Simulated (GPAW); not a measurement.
# A GW run on ZrS2 (1T monolayer) in GPAW, with inputs changed

A base run on ZrS2 (1T monolayer), then changed inputs.

Main program and level: GPAW 26.7.0; LDA and many-body steps on it, plane waves.

**1. Starting point**

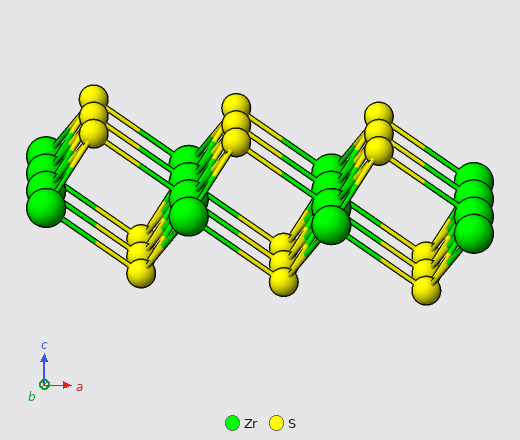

The cell as given, nearly edge on (zirconium green, sulfur yellow). 3×3×1 cells are drawn. Some periodic images of atoms are drawn too.

The cell holds 3 atoms: 1 Zr and 2 S. Its edges and angles: a = 3.596 Å, b = 3.596 Å, c = 14.300 Å, α = 90.0°, β = 90.0°, γ = 120.0°. Vacuum lies along c.

As a file:

```cif
data_structure
_symmetry_space_group_name_H-M 'P 1'
_symmetry_Int_Tables_number 1
_cell_length_a 3.5958
_cell_length_b 3.5958
_cell_length_c 14.3000
_cell_angle_alpha 90.000
_cell_angle_beta 90.000
_cell_angle_gamma 120.000
_cell_volume 160.12
loop_
_atom_site_label
_atom_site_type_symbol
_atom_site_fract_x
_atom_site_fract_y
_atom_site_fract_z
_atom_site_occupancy
Zr1 Zr 0.00000 0.00000 0.50000 1
S2 S 0.33333 0.66667 0.60070 1
S3 S 0.66667 0.33333 0.39930 1
```

The structure was relaxed with LDA. The runs that relaxed it are not among those shown.

**2. Base**

This step: GPAW 26.7.0; G0W0 on LDA, plane waves, PAW.

G0W0 replaces the xc potential by the self-energy, built once from these orbitals. Only a window of levels is corrected, while the sums run over the empty bands that the input names.

Input file run.py:

```python
import json
import numpy as np
from gpaw.mpi import world
from gpaw.response.g0w0 import G0W0

gw = G0W0('full.gpw',
    filename='gw',
    kpts=[0, 18],
    bands=(10, 14),
    ecut=30,
    nbands=59,
    truncation='2D',
    integrate_gamma='sphere',
    q0_correction=True,
    frequencies={'type': 'nonlinear', 'domega0': 0.15, 'omega2': 15.0},
    eta=0.1,
    nblocksmax=True)
gw.calculate()
res = {mode: {k: v for k, v in r.items() if k != 'sigma_eskwn'}
       for mode, r in gw.all_results.items()}

if world.rank == 0:
    with open('result.json', 'w') as f:
        json.dump(res, f, default=lambda x: x.tolist())
```

Launch:

```bash
mpirun -n 16 gpaw python run.py
```

Numbers of over 12 decimals in the logs are rounded to 6 here.

Output:

```text
Using integrator: PointIntegrator
NonLinearFrequencyDescriptor(from 0.000 to 75.270 eV, 164 points)
Nonperiodic BCs:  [False False  True]
Using integrator: PointIntegrator
NonLinearFrequencyDescriptor(from 0.000 to 75.270 eV, 164 points)
Nonperiodic BCs:  [False False  True]
Applying analytical 2D correction to W:
    Evaluating Gamma point contribution to W on a 13x13x1 grid
  ___  _ _ _
 |   || | | |
 | | || | | |
 |__ ||_____|
 |___|

BZ k-points: Symmetries present (total): 12

  [... matrices ...]
144 k-points: 12 x 12 x 1 Monkhorst-Pack grid + [1/24,1/24,0.000000]
19 k-points in the irreducible part of the Brillouin zone
       k-points in crystal coordinates                weights
   0:    -0.00000000   -0.00000000    0.00000000          1/144
   1:     0.08333333   -0.00000000    0.00000000          6/144
   2:     0.16666667   -0.08333333    0.00000000          6/144
   3:     0.16666667   -0.00000000    0.00000000          6/144
   4:     0.25000000   -0.08333333    0.00000000         12/144
   5:     0.25000000   -0.00000000    0.00000000          6/144
   6:     0.33333333   -0.16666667    0.00000000          6/144
   7:     0.33333333   -0.08333333    0.00000000         12/144
   8:     0.33333333   -0.00000000    0.00000000          6/144
   9:     0.33333333    0.33333333    0.00000000          2/144
          ...
  18:     0.50000000    0.50000000    0.00000000          3/144

Distributing spins, k-points and bands (1 x 2 x 4) over 2 processes
Number of blocks: 8

Quasi particle states:
k-points (IBZ indices): [0, 18]
Band range: (10, 14)
  [... matrices ...]
Computational parameters:
Plane wave cut-off: 30 eV
Number of bands: 59
Coulomb cutoff: 2D
Broadening: 0.1 eV

fxc modes: GW
Kernel: RPA
Using full-frequency real axis integration
Summing all q:

Calculating screened Coulomb potential
2D Coulomb truncation
NonLinearFrequencyDescriptor(from 0.000 to 75.270 eV, 164 points)
Removing empty qpoint cache files...

Calculating chi0 body with:
    Ground state adapter containing:
    Number of spins: 1
    Number of kpoints: 144
    Number of irreducible kpoints: 19
    Number of completely occupied states: 12
    Number of partially occupied states: 12
    Occupied states memory: 4.15283203125 M / cpu

    Linear response parametrization:
    q_c: [-2.0816681711721685e-17, -2.0816681711721685e-17, 0.0]
    Number of frequency points: 164
    Planewave cutoff: 30.0
    Number of bands: 59
    Number of planewaves: 67
    Broadening (eta): 0.1
    comm.size: 16
    kncomm.size: 2
    blockcomm.size: 8

    Memory estimate of potentially large arrays:
        chi0_wGG: 1.404182 M / cpu
Integrating chi0 body.

Symmetries of q_c:
    Direct symmetries (Uq -> q): 12
    Indirect symmetries (TUq -> q): 0
In total 12 allowed symmetries.

  [... matrices ...]
19 groups of equivalent kpoints. 86.805556% reduction.

Integral kind: spectral function
Integrating chi0 head and wings.

Symmetries of q_c:
    Direct symmetries (Uq -> q): 12
    Indirect symmetries (TUq -> q): 0
In total 12 allowed symmetries.

  [... matrices ...]
19 groups of equivalent kpoints. 86.805556% reduction.

Integral kind: spectral function wings

Calculating chi0 body with:
    Ground state adapter containing:
    Number of spins: 1
    Number of kpoints: 144
    Number of irreducible kpoints: 19
    Number of completely occupied states: 12
    Number of partially occupied states: 12
[... the further q-points ...]

Results:
f:      Occupation numbers
eps:     KS-eigenvalues [eV]
vxc:     KS vxc [eV]
exx:     Exact exchange [eV]
sigma:   Self-energies [eV]
dsigma:  Self-energy derivatives
Z:       Renormalization factors
qp:      QP-energies [eV]

k-point 0 (0): (-0.000, -0.000, 0.000)                GW
band       f     eps     vxc     exx   sigma  dsigma       Z      qp
                                                                   GW
  10   1.000  -1.698 -16.191 -18.036   2.061  -0.350   0.740  -1.538
  11   1.000  -1.698 -16.191 -18.036   2.061  -0.350   0.740  -1.538
  12   0.000  -0.136 -16.321 -10.656  -3.182  -0.351   0.740   1.702
  13   0.000  -0.136 -16.321 -10.656  -3.182  -0.351   0.740   1.702

k-point 1 (18): (0.500, 0.500, 0.000)                GW
band       f     eps     vxc     exx   sigma  dsigma       Z      qp
                                                                   GW
  10   1.000  -2.964 -14.924 -17.722   2.681  -0.414   0.707  -3.047
  11   1.000  -2.656 -15.732 -18.222   2.512  -0.376   0.727  -2.640
  12   0.000  -0.749 -15.087 -10.342  -2.638  -0.349   0.741   0.813
  13   0.000   1.773 -18.404 -11.268  -4.218  -0.409   0.710   3.844
```

Wall time 87 s (16 MPI ranks of Arm Neoverse V2, shared host); peak memory 6.2 GiB; 22 min of CPU time.

This step gave:

```yaml
g0w0_gap_on_the_points_computed: 2.351 eV
least_direct_g0w0_gap_on_the_computed_points: 3.240 eV
z_at_the_valence_top: 0.7405
z_at_the_conduction_bottom: 0.7412
starting_gap_on_the_mesh: 0.9490 eV
k_of_the_valence_top: 0, 0, 0
k_of_the_conduction_bottom: 0.5, 0.5, 0
```

The gap on the mesh goes from 0.95 eV to 2.35 eV, a correction of +1.40 eV.

**3. More bands than the file holds**

run.py: that of step 2 with these lines changed.

```diff
@@ -9,4 +9,4 @@
     bands=(10, 14),
-    ecut=30,
-    nbands=59,
+    ecut=40,
+    nbands=1119,
     truncation='2D',
```

Launch:

```bash
mpirun -n 16 gpaw python run.py
```

Output:

```text

--- the script ended with ---
AssertionError: (1119, 373)
```

It took 13 s on 16 MPI ranks; peak memory 2.9 GiB.

The run stopped with an error after 13 s.

The fault put into this input: more bands than the file holds.

**4. Side by side**

Times are wall times on 16 MPI ranks of Arm Neoverse V2, shared host, good to a factor of about two.

```tsv
run	mesh	bands	screening cutoff (eV)	DFT gap (eV)	gap on the mesh (eV)	direct (eV)	time
base	12×12×1	59	30	0.949	2.351	3.240	87 s
```

**5. Outcome**

```json
{
  "base": "2.351 eV",
  "known limits": "not at the basis limit; no spin-orbit coupling"
}
```

In words: Bands and cutoff are finite, so the gap is not at the basis limit. The miss can reach some tenths of an eV and take either sign; the mesh is an error of its own. These stock PAW sets were not made for GW. In the G0W0 run levels were corrected at 2 k points alone, so a gap called «on the mesh» is the least over those, and an edge elsewhere would be missed. Mesh or cutoff lie under what a gap needs, so these runs test behaviour and cost; their gaps are not to be quoted. The many-body steps are scalar-relativistic: spin-orbit coupling is not in them.

[Paths, hosts, dates, memory and timing lines, banners, echoed tables and standing remarks are left out of the program output.]

[Logs are printed without paths, hosts, clocks, repeated set-up lines and the standing remarks that a program may print on its own settings, such as how far it seeks lower states.]

[Runs of the session that timed out or met a known fault of the program may be left out.]

[Hosts, paths, dates, database ids (printed as entryN), source tags and the programs' standing remarks are cut or masked in the printed files.]
